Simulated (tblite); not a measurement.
## Geometry relaxation of C9H14F6 (part 2 of 2)

C9H14F6; GFN2-xTB geometry optimisation, gas phase (tblite 0.8.0). 

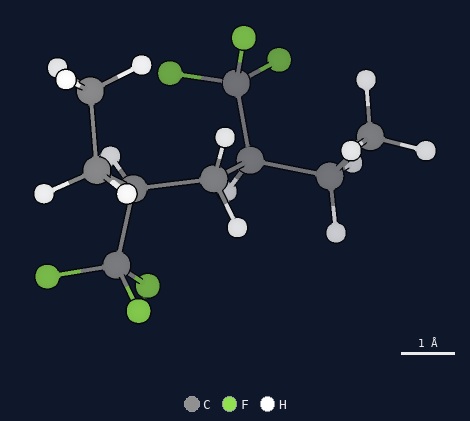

The geometry at step 175 of the log (ball-and-stick view, seen at a tilt).

**Trajectory as extended XYZ, continued**
```
29
Properties=species:S:1:pos:R:3:forces:R:3 step=87 energy=-1492.79793
C     2.8623   -1.1984    0.4829   -0.0040   0.0100  -0.0070
C     2.5790    0.0483   -0.3483   -0.0090   0.0080  -0.0120
C     1.2260    0.7240   -0.0567    0.0150  -0.0040   0.0100
C     0.0504   -0.1938   -0.4285    0.0300   0.0010   0.0080
C    -1.3477    0.4412   -0.3913    0.0200   0.0140  -0.0020
C    -2.4571   -0.6233   -0.4354   -0.0010   0.0050   0.0020
C    -2.5154   -1.4690    0.8311    0.0020   0.0070   0.0150
C    -1.5390    1.3813   -1.5772    0.0020   0.0250  -0.0050
F    -2.7898    1.8547   -1.6641   -0.0170   0.0070   0.0120
F    -1.2805    0.7840   -2.7534   -0.0100  -0.0120   0.0120
F    -0.7441    2.4631   -1.5293    0.0250   0.0070  -0.0140
C     1.1459    1.1596    1.4068   -0.0020   0.0000  -0.0140
F     0.2791    2.1743    1.5820   -0.0160  -0.0250   0.0190
F     0.7399    0.1860    2.2402    0.0100   0.0290  -0.0370
F     2.3196    1.5972    1.8841   -0.0350  -0.0010  -0.0100
H     2.1282   -1.9787    0.3007   -0.0040   0.0120  -0.0060
H     2.8696   -0.9664    1.5443    0.0070  -0.0230   0.0000
H     3.8408   -1.5900    0.2174    0.0030   0.0000   0.0080
H     2.5960   -0.2085   -1.4089    0.0090   0.0030   0.0020
H     3.3731    0.7771   -0.1723   -0.0130  -0.0130  -0.0040
H     1.1874    1.6493   -0.6410   -0.0060  -0.0200   0.0260
H     0.0480   -1.0384    0.2591   -0.0070  -0.0040  -0.0060
H     0.2323   -0.5768   -1.4354   -0.0100  -0.0160   0.0220
H    -1.4804    1.0445    0.5113    0.0090   0.0230  -0.0110
H    -3.4136   -0.1111   -0.5486   -0.0200   0.0020  -0.0200
H    -2.3125   -1.2597   -1.3109    0.0090  -0.0150   0.0120
H    -3.4365   -2.0452    0.8461    0.0140  -0.0110  -0.0170
H    -1.6841   -2.1650    0.8943    0.0090  -0.0090  -0.0020
H    -2.4972   -0.8323    1.7118   -0.0120   0.0000   0.0200
29
Properties=species:S:1:pos:R:3:forces:R:3 step=109 energy=-1492.81263
C     2.8735   -1.2052    0.3642   -0.0140  -0.0140   0.0270
C     2.5920    0.1371   -0.3021    0.0510  -0.0320   0.0220
C     1.2106    0.7327    0.0158   -0.0020  -0.0300  -0.0180
C     0.0794   -0.1746   -0.4878   -0.0620   0.0170  -0.0310
C    -1.3227    0.4544   -0.4703   -0.0430   0.0120  -0.0170
C    -2.4206   -0.6184   -0.3966   -0.0070  -0.0040   0.0120
C    -2.4688   -1.3060    0.9645   -0.0260   0.0040  -0.0040
C    -1.5503    1.2988   -1.7191    0.0280   0.0160  -0.0230
F    -2.7446    1.9109   -1.7133    0.0580  -0.0640   0.0000
F    -1.4960    0.5750   -2.8506   -0.0150   0.0130   0.0470
F    -0.6366    2.2753   -1.8636   -0.0030  -0.0080  -0.0100
C     1.0528    1.0030    1.5121    0.0020   0.0230   0.0020
F     0.1388    1.9636    1.7517   -0.0080   0.0060   0.0240
F     0.6486   -0.0645    2.2182    0.0040  -0.0230  -0.0170
F     2.1809    1.4284    2.0931    0.0600   0.0150  -0.0190
H     2.1720   -1.9688    0.0393    0.0040   0.0060  -0.0220
H     2.8146   -1.1207    1.4458    0.0240  -0.0170   0.0110
H     3.8764   -1.5374    0.1053   -0.0290   0.0250   0.0070
H     2.6662    0.0285   -1.3851   -0.0170   0.0070  -0.0100
H     3.3556    0.8512    0.0084    0.0280   0.0260   0.0130
H     1.1561    1.7123   -0.4713   -0.0340  -0.0120   0.0300
H     0.0466   -1.0745    0.1261    0.0450   0.0430   0.0000
H     0.3158   -0.4811   -1.5083    0.0020   0.0070  -0.0280
H    -1.4430    1.1354    0.3763    0.0050  -0.0110   0.0070
H    -3.3844   -0.1355   -0.5780    0.0310  -0.0400   0.0010
H    -2.2560   -1.3537   -1.1884   -0.0260   0.0140   0.0340
H    -3.3596   -1.9245    1.0244   -0.0110  -0.0170   0.0150
H    -1.6075   -1.9481    1.1388   -0.0320   0.0720  -0.0360
H    -2.5096   -0.5660    1.7613   -0.0090  -0.0330  -0.0190
29
Properties=species:S:1:pos:R:3:forces:R:3 step=131 energy=-1492.82296
C     2.8853   -1.2024    0.2904   -0.0060   0.0060  -0.0050
C     2.5998    0.1893   -0.2634   -0.0030   0.0130  -0.0080
C     1.1966    0.7323    0.0617    0.0040   0.0100   0.0140
C     0.0881   -0.1574   -0.5219    0.0210   0.0040   0.0120
C    -1.3211    0.4606   -0.5072    0.0210  -0.0040   0.0060
C    -2.4192   -0.6061   -0.3662    0.0040   0.0130  -0.0020
C    -2.4797   -1.1948    1.0380    0.0010   0.0030  -0.0060
C    -1.5493    1.2328   -1.7997    0.0070  -0.0120  -0.0020
F    -2.6973    1.9238   -1.7894    0.0060  -0.0150  -0.0030
F    -1.5959    0.4286   -2.8742    0.0000   0.0040  -0.0220
F    -0.5751    2.1259   -2.0509   -0.0140   0.0140   0.0080
C     1.0278    0.9010    1.5713   -0.0160   0.0050   0.0120
F     0.0637    1.7901    1.8782   -0.0180   0.0080   0.0060
F     0.6902   -0.2313    2.2069    0.0100  -0.0080   0.0060
F     2.1366    1.3558    2.1711    0.0010  -0.0170  -0.0100
H     2.2144   -1.9432   -0.1351    0.0050  -0.0120  -0.0040
H     2.7870   -1.2229    1.3721    0.0060  -0.0080   0.0020
H     3.9046   -1.4866    0.0421   -0.0060   0.0010  -0.0080
H     2.7070    0.1798   -1.3488   -0.0050  -0.0080  -0.0160
H     3.3402    0.8865    0.1329    0.0010   0.0080  -0.0060
H     1.1213    1.7411   -0.3586   -0.0020  -0.0020   0.0020
H     0.0598   -1.0942    0.0328    0.0100   0.0060   0.0080
H     0.3585   -0.3921   -1.5541   -0.0070  -0.0220   0.0120
H    -1.4307    1.1867    0.3023    0.0020  -0.0110   0.0090
H    -3.3824   -0.1449   -0.5932   -0.0030   0.0050  -0.0180
H    -2.2449   -1.3976   -1.0983   -0.0070   0.0060   0.0040
H    -3.3092   -1.8935    1.1054    0.0050   0.0050   0.0080
H    -1.5676   -1.7291    1.2904   -0.0060   0.0070   0.0120
H    -2.6283   -0.4102    1.7760   -0.0100  -0.0030  -0.0140
29
Properties=species:S:1:pos:R:3:forces:R:3 step=153 energy=-1492.83133
C     2.9209   -1.1859    0.2014    0.0030  -0.0040  -0.0030
C     2.5952    0.2267   -0.2730    0.0050  -0.0130  -0.0030
C     1.1885    0.7212    0.1096    0.0050  -0.0120  -0.0350
C     0.0869   -0.1729   -0.4799    0.0020  -0.0170  -0.0080
C    -1.3165    0.4572   -0.5152   -0.0010  -0.0060   0.0060
C    -2.4234   -0.5992   -0.3676    0.0040  -0.0070  -0.0060
C    -2.5490   -1.0953    1.0668   -0.0050  -0.0010  -0.0100
C    -1.5222    1.1895   -1.8340    0.0070  -0.0080  -0.0070
F    -2.6990    1.8293   -1.8841    0.0210   0.0220  -0.0010
F    -1.4960    0.3604   -2.8899    0.0030  -0.0190  -0.0190
F    -0.5783    2.1169   -2.0722    0.0160   0.0210   0.0290
C     1.0437    0.8275    1.6275    0.0080   0.0010  -0.0270
F     0.0395    1.6534    1.9784    0.0030  -0.0050   0.0240
F     0.7789   -0.3421    2.2303   -0.0030   0.0120  -0.0010
F     2.1421    1.3154    2.2196   -0.0160   0.0090  -0.0030
H     2.2658   -1.9199   -0.2599   -0.0090   0.0050   0.0060
H     2.8342   -1.2707    1.2811    0.0070   0.0010  -0.0060
H     3.9443   -1.4313   -0.0714   -0.0060   0.0110  -0.0070
H     2.6763    0.2706   -1.3607   -0.0140   0.0070   0.0060
H     3.3323    0.9198    0.1374   -0.0160  -0.0010   0.0110
H     1.0797    1.7424   -0.2708   -0.0070   0.0140   0.0040
H     0.0373   -1.0954    0.0976    0.0060  -0.0050   0.0010
H     0.3764   -0.4416   -1.4979    0.0030   0.0020  -0.0050
H    -1.4337    1.2043    0.2738   -0.0130   0.0150   0.0040
H    -3.3758   -0.1613   -0.6732    0.0050   0.0050   0.0030
H    -2.2105   -1.4319   -1.0411    0.0070  -0.0160   0.0080
H    -3.3058   -1.8726    1.1230   -0.0070   0.0050   0.0110
H    -1.6113   -1.5064    1.4305   -0.0110  -0.0170   0.0190
H    -2.8406   -0.2806    1.7247    0.0020   0.0010   0.0080
29
Properties=species:S:1:pos:R:3:forces:R:3 step=175 energy=-1492.83558
C     2.9300   -1.1749    0.1618    0.0030   0.0030   0.0010
C     2.5876    0.2400   -0.2916   -0.0030   0.0020   0.0030
C     1.1836    0.7188    0.1170    0.0000   0.0030   0.0080
C     0.0833   -0.1938   -0.4445   -0.0020   0.0040   0.0000
C    -1.3174    0.4383   -0.5011   -0.0030   0.0060  -0.0030
C    -2.4237   -0.6222   -0.3795    0.0020  -0.0010   0.0030
C    -2.6082   -1.0816    1.0616   -0.0020   0.0010   0.0100
C    -1.4854    1.1868   -1.8171   -0.0020  -0.0060  -0.0100
F    -2.6610    1.8251   -1.8993    0.0090  -0.0060   0.0090
F    -1.4195    0.3714   -2.8824   -0.0020   0.0030  -0.0030
F    -0.5385    2.1234   -2.0096   -0.0120  -0.0130   0.0050
C     1.0638    0.8340    1.6361   -0.0030   0.0020   0.0030
F     0.0423    1.6330    2.0012    0.0020  -0.0080  -0.0050
F     0.8438   -0.3363    2.2557    0.0120   0.0030  -0.0120
F     2.1578    1.3609    2.2019   -0.0010   0.0000   0.0010
H     2.2482   -1.9034   -0.2685    0.0090  -0.0040   0.0050
H     2.8963   -1.2619    1.2442   -0.0050  -0.0010   0.0020
H     3.9374   -1.4224   -0.1620    0.0030   0.0000  -0.0060
H     2.6477    0.2967   -1.3799   -0.0010   0.0030   0.0030
H     3.3251    0.9346    0.1148   -0.0020   0.0000   0.0010
H     1.0553    1.7379   -0.2631    0.0030  -0.0030  -0.0020
H     0.0321   -1.0978    0.1618   -0.0040  -0.0010   0.0040
H     0.3715   -0.4935   -1.4542    0.0010  -0.0030  -0.0030
H    -1.4510    1.1789    0.2921    0.0010   0.0070   0.0020
H    -3.3651   -0.2010   -0.7379    0.0070   0.0080   0.0030
H    -2.1748   -1.4721   -1.0182   -0.0010  -0.0010  -0.0070
H    -3.3718   -1.8530    1.1099    0.0000   0.0020  -0.0040
H    -1.6881   -1.4885    1.4739   -0.0140  -0.0010  -0.0070
H    -2.9212   -0.2495    1.6875    0.0060  -0.0010  -0.0020
29
Properties=species:S:1:pos:R:3:forces:R:3 step=197 energy=-1492.83667
C     2.9503   -1.1669    0.1417   -0.0010  -0.0020   0.0010
C     2.5897    0.2506   -0.2890   -0.0030  -0.0010  -0.0030
C     1.1824    0.7136    0.1273   -0.0040  -0.0010  -0.0050
C     0.0827   -0.2024   -0.4320   -0.0020  -0.0010   0.0030
C    -1.3157    0.4349   -0.5025    0.0040  -0.0070   0.0080
C    -2.4294   -0.6177   -0.3786    0.0020   0.0020  -0.0010
C    -2.6358   -1.0632    1.0638   -0.0010   0.0020  -0.0080
C    -1.4781    1.1729   -1.8250    0.0050  -0.0060   0.0120
F    -2.6483    1.8209   -1.9080   -0.0010   0.0030  -0.0020
F    -1.4224    0.3498   -2.8843    0.0060  -0.0030  -0.0030
F    -0.5239    2.0998   -2.0252    0.0020  -0.0010  -0.0050
C     1.0686    0.8197    1.6465    0.0040  -0.0010  -0.0040
F     0.0159    1.5716    2.0221    0.0010  -0.0010   0.0050
F     0.9053   -0.3616    2.2618    0.0000  -0.0010   0.0060
F     2.1432    1.3924    2.2051    0.0010  -0.0020   0.0020
H     2.2709   -1.8974   -0.2886   -0.0050   0.0000  -0.0010
H     2.9321   -1.2693    1.2229   -0.0030   0.0030   0.0040
H     3.9556   -1.4003   -0.1996    0.0020   0.0040  -0.0010
H     2.6469    0.3240   -1.3764    0.0000   0.0010  -0.0030
H     3.3215    0.9463    0.1260   -0.0050   0.0020  -0.0020
H     1.0459    1.7334   -0.2478   -0.0010   0.0030   0.0020
H     0.0237   -1.0991    0.1848    0.0010   0.0000  -0.0010
H     0.3757   -0.5151   -1.4367   -0.0040   0.0040   0.0040
H    -1.4495    1.1832    0.2837    0.0010   0.0010  -0.0040
H    -3.3633   -0.1912   -0.7500   -0.0020   0.0010  -0.0020
H    -2.1810   -1.4752   -1.0073   -0.0060   0.0010  -0.0040
H    -3.4198   -1.8143    1.1079    0.0050   0.0010   0.0070
H    -1.7304   -1.4916    1.4858    0.0010  -0.0020  -0.0050
H    -2.9327   -0.2199    1.6824    0.0030   0.0010   0.0000
29
Properties=species:S:1:pos:R:3:forces:R:3 step=219 energy=-1492.83739
C     2.9607   -1.1509    0.1229    0.0000  -0.0030   0.0000
C     2.5812    0.2678   -0.2867    0.0060  -0.0020  -0.0010
C     1.1715    0.7076    0.1442    0.0060   0.0000  -0.0020
C     0.0785   -0.2091   -0.4262    0.0030  -0.0020   0.0010
C    -1.3159    0.4339   -0.5118   -0.0020   0.0010  -0.0020
C    -2.4395   -0.6057   -0.3742   -0.0020   0.0020   0.0000
C    -2.6359   -1.0386    1.0734    0.0030  -0.0010   0.0000
C    -1.4636    1.1510   -1.8474   -0.0040  -0.0010  -0.0070
F    -2.6244    1.8130   -1.9482   -0.0010   0.0020   0.0050
F    -1.4138    0.3093   -2.8924    0.0050  -0.0070  -0.0010
F    -0.4956    2.0611   -2.0593   -0.0010  -0.0010   0.0010
C     1.0636    0.7866    1.6655   -0.0020  -0.0010  -0.0010
F    -0.0035    1.5089    2.0580   -0.0020   0.0030  -0.0010
F     0.9290   -0.4070    2.2636   -0.0010  -0.0010   0.0010
F     2.1287    1.3741    2.2272   -0.0020  -0.0030   0.0000
H     2.2898   -1.8832   -0.3175   -0.0020  -0.0010   0.0000
H     2.9442   -1.2693    1.2026    0.0020   0.0010   0.0010
H     3.9690   -1.3658   -0.2218   -0.0030  -0.0010  -0.0030
H     2.6309    0.3567   -1.3734    0.0010   0.0020  -0.0020
H     3.3070    0.9667    0.1332   -0.0010   0.0040   0.0020
H     1.0227    1.7325   -0.2122   -0.0030   0.0030   0.0010
H     0.0120   -1.1065    0.1884    0.0030  -0.0020   0.0030
H     0.3812   -0.5209   -1.4280    0.0000  -0.0030   0.0010
H    -1.4464    1.1971    0.2605   -0.0010   0.0010   0.0030
H    -3.3713   -0.1700   -0.7403   -0.0020   0.0030   0.0030
H    -2.2075   -1.4699   -1.0002    0.0010   0.0040   0.0010
H    -3.4411   -1.7653    1.1367   -0.0010   0.0040  -0.0030
H    -1.7372   -1.4934    1.4817    0.0030   0.0000  -0.0020
H    -2.8942   -0.1828    1.6924   -0.0050  -0.0050   0.0010
29
Properties=species:S:1:pos:R:3:forces:R:3 step=241 energy=-1492.83755
C     2.9631   -1.1468    0.1191    0.0010   0.0000  -0.0010
C     2.5808    0.2722   -0.2865    0.0000   0.0000   0.0000
C     1.1702    0.7067    0.1467   -0.0010  -0.0010  -0.0010
C     0.0779   -0.2120   -0.4225   -0.0010   0.0000   0.0010
C    -1.3150    0.4342   -0.5122    0.0000  -0.0010   0.0020
C    -2.4433   -0.5998   -0.3725   -0.0010   0.0010   0.0000
C    -2.6368   -1.0385    1.0736    0.0010   0.0000  -0.0020
C    -1.4585    1.1453   -1.8514    0.0000   0.0000   0.0020
F    -2.6181    1.8084   -1.9578   -0.0020   0.0020  -0.0010
F    -1.4066    0.2982   -2.8919    0.0010  -0.0010  -0.0020
F    -0.4889    2.0533   -2.0648    0.0000   0.0010  -0.0020
C     1.0624    0.7826    1.6681    0.0010   0.0010  -0.0010
F    -0.0060    1.5027    2.0617   -0.0010   0.0000   0.0000
F     0.9299   -0.4124    2.2639    0.0000   0.0010   0.0010
F     2.1263    1.3707    2.2312    0.0020   0.0000   0.0020
H     2.2870   -1.8783   -0.3148    0.0000  -0.0010   0.0010
H     2.9570   -1.2648    1.1989    0.0000  -0.0010   0.0000
H     3.9675   -1.3627   -0.2360    0.0010  -0.0010  -0.0010
H     2.6293    0.3648   -1.3730    0.0000  -0.0010   0.0000
H     3.3047    0.9720    0.1353   -0.0010   0.0010  -0.0010
H     1.0175    1.7316   -0.2082    0.0000   0.0000   0.0040
H     0.0093   -1.1070    0.1955    0.0010   0.0010   0.0000
H     0.3816   -0.5286   -1.4226    0.0000   0.0010   0.0010
H    -1.4438    1.2010    0.2571   -0.0010   0.0000   0.0000
H    -3.3741   -0.1566   -0.7320   -0.0020   0.0000  -0.0020
H    -2.2189   -1.4623   -1.0035    0.0000   0.0000   0.0010
H    -3.4471   -1.7597    1.1355    0.0020   0.0000  -0.0010
H    -1.7397   -1.5016    1.4759    0.0000   0.0000   0.0020
H    -2.8879   -0.1847    1.6982    0.0010  -0.0010   0.0000
```

The GFN2-xTB geometry optimisation behind this (29 atoms in its input) took 2.5 s on one thread of Arm Neoverse V2. The host was shared, so the time is rough.
